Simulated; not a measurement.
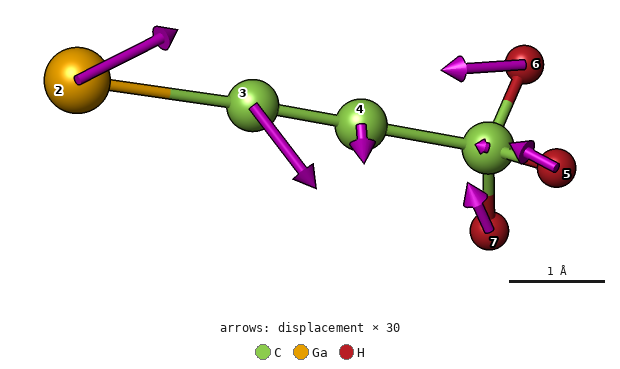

A relaxation of C3H3Ga. The starting structure is drawn; purple arrows show the displacements, magnified 30 times. The two geometries are superimposed by the best rigid fit.

A ball-and-stick model, seen at a tilt.



The calculation used an electronic-structure code, RKS PBE0-D4/def2-TZVP. (force threshold 0.005 eV/Å; at most 200 steps)

### Describe the change and its energy.

The atom that moves furthest after the best rigid fit is the Ga atom (0.047 Å). Largest moves by element: Ga 0.047 Å, C 0.037 Å, H 0.033 Å. Among the contacts that change: C–C 1.243 → 1.219 Å, C–H 1.111 → 1.093 Å, C–Ga 2.010 → 1.995 Å, C–C 1.455 → 1.448 Å. Among the angles between lasting bonds that change: Ga–C–C 177.9° → 180.0°. Over 7 geometry steps the energy falls by 1.00 kcal/mol. Largest force component: 1.7 eV/Å at the start, 0.0014 eV/Å at the end.

A run of the PBE0-D4/def2-TZVP calculation behind this (7 atoms in its input) needed 47 s of wall time on 2 threads of Intel Xeon Platinum 8259CL. The host was shared with other jobs. The program was a development build.
